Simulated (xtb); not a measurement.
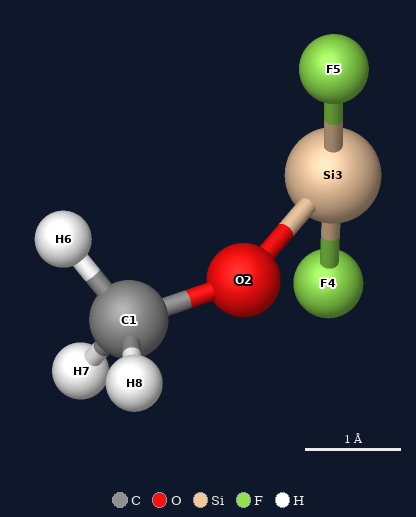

**Figure 1.** The structure as given in the input (ball-and-stick view, seen at a tilt; atoms are numbered from 1 in the order of the input).

## CH3F2OSi: frequency calculation (part 1 of 2)

CH3F2OSi, multiplicity 4, computed with GFN1-xTB, ALPB solvent hexane (xtb 6.7.1).

The geometry was optimised with GFN1-xTB/ALPB(hexane).

### What the program printed
```
* xtb version 6.7.1
   ID    Z sym.   atoms
    1    6 C      1
    2    8 O      2
    3   14 Si     3
    4    9 F      4, 5
    5    1 H      6-8

           -------------------------------------------------
          |                Calculation Setup                |
           -------------------------------------------------

          program call               : xtb start.xyz --hess --gfn1 --alpb hexane -I input.inp
          coordinate file            : start.xyz
          omp threads                :                     1

########################################################################
[WARNING] Please study the warnings concerning your input carefully
-1- prog_main_parseArguments: The use of '--gfn1' is discouraged, please use '--gfn 1' next time
########################################################################

           -------------------------------------------------
          |                 G F N 1 - x T B                 |
           -------------------------------------------------

      * Hamiltonian:
        H0-scaling (s, p, d)           1.850000    2.250000    2.000000
        zeta-weighting                 0.000000
      * Dispersion:
        s8                             2.400000
        a1                             0.630000
        a2                             5.000000
        s9                             0.000000
      * Repulsion:
        kExp                           1.500000
        rExp                           1.000000
      * Coulomb:
        alpha                          2.000000
        third order                    atomic
        anisotropic                    false
      * Halogen bond correction:
        rad-scale                      1.300000
        damping                        0.440000

      * Solvation model:               ALPB
        Solvent                        hexane
        Parameter file                 internal GFN1-xTB/ALPB
        Dielectric constant                1.8800E+00
        Reference state                gsolv [1 M gas/solution]
        Free energy shift                  4.1595E-03 Eh       2.6101E+00 kcal/mol
        Temperature                        2.9815E+02 K
        Density                            6.6000E-01 kg/L
        Solvent mass                       8.6180E+01 g/mol
        Interaction kernel             P16
        Born radius scaling (c1)           1.4775E+00
        Born radii integrator          GBOBC
        Born offset                        0.0000E+00 a0       0.0000E+00 AA
        H-bond correction              false
        Ion screening                  false
        Surface tension                    1.0000E-05 Eh       1.5569E+01 dyn/cm
        Grid points                               230 per atom

          ...................................................
          :                      SETUP                      :
          :.................................................:
          :  # basis functions                  32          :
          :  # atomic orbitals                  31          :
          :  # shells                           17          :
          :  # electrons                        31          :
          :  # halogen bonds                     0          :
          :  max. iterations                   250          :
          :  Hamiltonian                  GFN1-xTB          :
          :  restarted?                      false          :
          :  GBSA solvation                   true          :
          :  PC potential                    false          :
          :  electronic temp.          300.0000000     K    :
          :  accuracy                    1.0000000          :
          :  -> integral cutoff          0.2500000E+02      :
          :  -> integral neglect         0.1000000E-07      :
          :  -> SCF convergence          0.1000000E-05 Eh   :
          :  -> wf. convergence          0.2000000E-04 e    :
          :  Broyden damping             0.8000000          :
          :  net charge                          0          :
          :  unpaired electrons                  3          :
          ...................................................

 iter      E             dE          RMSdq      gap      omega  full diag
   1    -20.4124199 -0.204124E+02  0.655E+00    1.76       0.0  T
   2    -19.8458028  0.566617E+00  0.596E+00    1.62       1.0  T
   3    -20.0462956 -0.200493E+00  0.459E+00    1.88       1.0  T
   4    -20.4479731 -0.401677E+00  0.242E+00    1.18       1.0  T
   5    -20.4896067 -0.416336E-01  0.136E+00    1.62       1.0  T
   6    -20.4782357  0.113710E-01  0.151E+00    1.50       1.0  T
   7    -20.4901430 -0.119073E-01  0.107E+00    1.53       1.0  T
   8    -20.4860158  0.412721E-02  0.958E-01    1.29       1.0  T
   9    -20.4963791 -0.103633E-01  0.481E-01    1.20       1.0  T
  10    -20.4984650 -0.208587E-02  0.259E-01    1.13       1.0  T
  11    -20.4991834 -0.718389E-03  0.807E-02    1.13       1.0  T
  12    -20.4992628 -0.794301E-04  0.296E-02    1.13       1.2  T
  13    -20.4992707 -0.793574E-05  0.173E-02    1.13       2.0  T
  14    -20.4992747 -0.396159E-05  0.407E-03    1.13       8.7  T
  15    -20.4992749 -0.250931E-06  0.769E-04    1.13      46.0  T
  16    -20.4992750 -0.654097E-08  0.383E-04    1.13      92.3  T
  17    -20.4992750 -0.208105E-08  0.896E-06    1.13    3946.3  T
  18    -20.4992750 -0.129674E-11  0.813E-07    1.13   43504.5  T

   *** convergence criteria satisfied after 18 iterations ***

         #    Occupation            Energy/Eh            Energy/eV
      -------------------------------------------------------------
         1        2.0000           -0.8253075             -22.4578
       ...           ...                  ...                  ...
        11        2.0000           -0.5256446             -14.3035
        12        2.0000           -0.5224638             -14.2170
        13        2.0000           -0.5156343             -14.0311
        14        1.9996           -0.5059206             -13.7668
        15        1.0004           -0.4910240             -13.3614
        16        1.0000           -0.3728996             -10.1471
        17        1.0000           -0.2225198              -6.0551 (HOMO)
        18                         -0.1809298              -4.9233 (LUMO)
        19                         -0.1449104              -3.9432
        20                         -0.1121372              -3.0514
        21                         -0.1094344              -2.9779
        22                          0.0339114               0.9228
       ...                                ...                  ...
        31                          0.9730521              26.4781
      -------------------------------------------------------------
                  HL-Gap            0.0415900 Eh            1.1317 eV
             Fermi-level           -0.3500985 Eh           -9.5267 eV

 SCC (total)                   0 d,  0 h,  0 min,  0.007 sec
 SCC setup                      ...        0 min,  0.000 sec (  2.975%)
 Dispersion                     ...        0 min,  0.000 sec (  0.330%)
 classical contributions        ...        0 min,  0.000 sec (  0.100%)
 integral evaluation            ...        0 min,  0.001 sec ( 18.138%)
 iterations                     ...        0 min,  0.003 sec ( 46.741%)
 molecular gradient             ...        0 min,  0.002 sec ( 29.785%)
 printout                       ...        0 min,  0.000 sec (  1.748%)

         :::::::::::::::::::::::::::::::::::::::::::::::::::::
         ::                     SUMMARY                     ::
         :::::::::::::::::::::::::::::::::::::::::::::::::::::
         :: total energy             -20.429314914390 Eh    ::
         :: w/o Gsasa/hb/shift       -20.430309800943 Eh    ::
         :: gradient norm              0.000157385856 Eh/a0 ::
         :: HOMO-LUMO gap              1.131722746958 eV    ::
         ::.................................................::
         :: SCC energy               -20.499274954502 Eh    ::
         :: -> electrostatic           0.062453101247 Eh    ::
         :: -> Gsolv                  -0.004765371326 Eh    ::
         ::    -> Gelec               -0.005760257879 Eh    ::
         ::    -> Gsasa               -0.003164602151 Eh    ::
         ::    -> Ghb                  0.000000000000 Eh    ::
         ::    -> Gshift               0.004159488704 Eh    ::
         :: repulsion energy           0.071986115134 Eh    ::
         :: dispersion energy         -0.002026075022 Eh    ::
         :: halogen bond corr.         0.000000000000 Eh    ::
         :: add. restraining           0.000000000000 Eh    ::
         :: total charge              -0.000000000000 e     ::
         :::::::::::::::::::::::::::::::::::::::::::::::::::::

           -------------------------------------------------
          |                Numerical Hessian                |
           -------------------------------------------------
step length          :   0.00500
SCC accuracy         :   0.05000
Hessian scale factor :   1.00000
frozen atoms in %    :   0.00000    0
RMS gradient         :   0.00016
estimated CPU  time      0.00 min

writing file <hessian>, containing the non-mass-weighted Hessian matrix in atomic units (Eₕ/Bohr²).

 projected vibrational frequencies (cm⁻¹)
eigval :       -0.00    -0.00    -0.00    -0.00     0.00     0.00
eigval :       12.31    71.73   103.15   192.68   249.91   251.68
eigval :      401.87   461.37   513.50   926.28  1074.57  1173.22
eigval :     1269.71  1306.96  1420.06  2778.94  2849.07  3017.61
           -------------------------------------------------
          |                Property Printout                |
           -------------------------------------------------

    * Orbital Energies and Occupations
```

The xtb run behind this (8 atoms in its input) took 0.26 s on one thread of Arm Neoverse V1. The command was `xtb start.xyz --hess --gfn1 --alpb hexane -I input.inp > out.txt 2> xtb.err`. The host was shared with other jobs, which can slow a run.
